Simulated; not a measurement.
# States layer by layer in two layers of Y₂CF₂ MXene

The density of states of two layers of Y₂CF₂ MXene, projected onto the atoms of each layer (r²SCAN-D4, 18 × 18 k-points in the plane). Symbols along the top name the layers, the dashed line is the valence edge. The brightest or darkest 1 % of values share one colour.

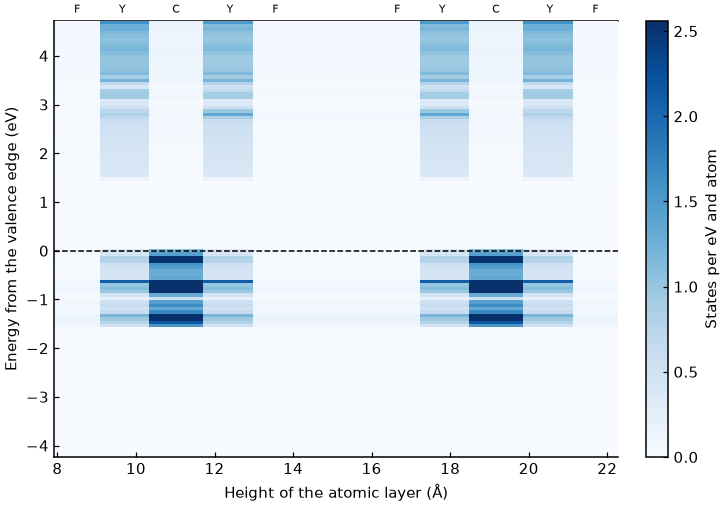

On this mesh of k-points the gap is 1.41 eV, and no layer has states in it. In the top 1 eV of the valence band the C layers at 11.0 and 19.2 Å have the most states per atom (2.22 per eV), in the lowest 1 eV of the conduction band the Y layers at 9.7, 12.4, 17.8 and 20.5 Å (0.39). The sheet is a model: the run doesn't tell whether it can be made.

Unless a measurement is named, the values are calculated.

Measured cost: 75 s on 4 threads of Arm Neoverse V2, shared host (SCF and DOS, r2SCAN-D4, Y2CF2, 10 atoms, k-mesh 18×18×1, cutoff 600 eV).
